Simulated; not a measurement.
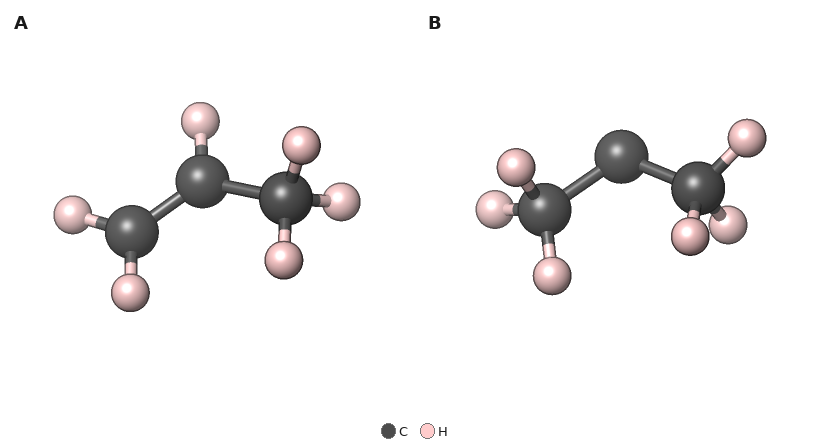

2 stationary structures of one formula. Geometries: PBE-D4/def2-SVP. Electronic energies: PBE-D4/def2-SVP, without zero-point energy. No frequency run is at hand to confirm each as a minimum. Each is one conformer, not always the lowest.

Rank them by energy, lowest first.

A is lowest; B lies 292.2 kJ/mol above it.

Of two timed runs behind this (inputs of 9 atoms), the shorter took 14 s of wall time and the longer 21 s, on 2 threads of Arm Neoverse V2. The hosts were shared, and the program was a development build.
